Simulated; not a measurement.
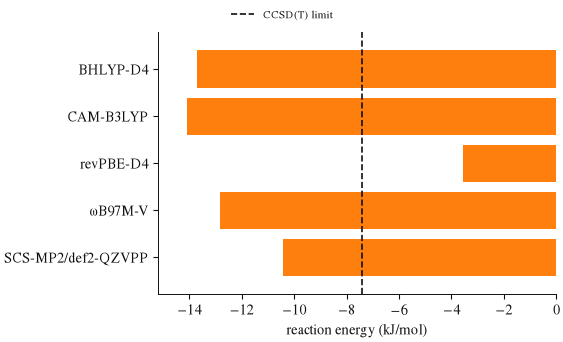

Electronic reaction energy of BH₃Te (B[TeH]) + HBr (Br) → BH₂Br (BBr) + H₂Te ([TeH2]) (SMILES in brackets) at several levels (functionals in def2-TZVPP unless a basis is named), isolated molecules at PBE0-D4 triple-zeta geometries, minima by their frequencies, no zero-point or thermal terms. The line is frozen-core CCSD(T) at the basis limit (MP2 extrapolated from triple and quadruple zeta, plus CCSD(T) less MP2 in a smaller set). No dispersion term is added to CAM-B3LYP. The distance of SCS-MP2/def2-QZVPP to the limit includes basis error. Core potentials past Kr.

Question: Which level comes closest to the line (CCSD(T) limit), and which misses most?

Answer: Closest SCS-MP2/def2-QZVPP (−10.4 kJ/mol), against −7.4 kJ/mol; farthest CAM-B3LYP (−14.1 kJ/mol).

Question: What do zero-point energy and temperature add?

Answer: Zero-point change −2.2 kJ/mol; at 298.15 K and 1 bar the CCSD(T) limit plus thermal terms gives an enthalpy of reaction of −9.5 and a free energy of −11.7 kJ/mol (harmonic PBE0-D4 modes, ideal gas).

Known limits of this run: no scalar relativity up to krypton; outer-core shells are correlated without core-valence functions, which makes the correlated values less sure; spin-orbit coupling is left out, and with Te it can shift these values.
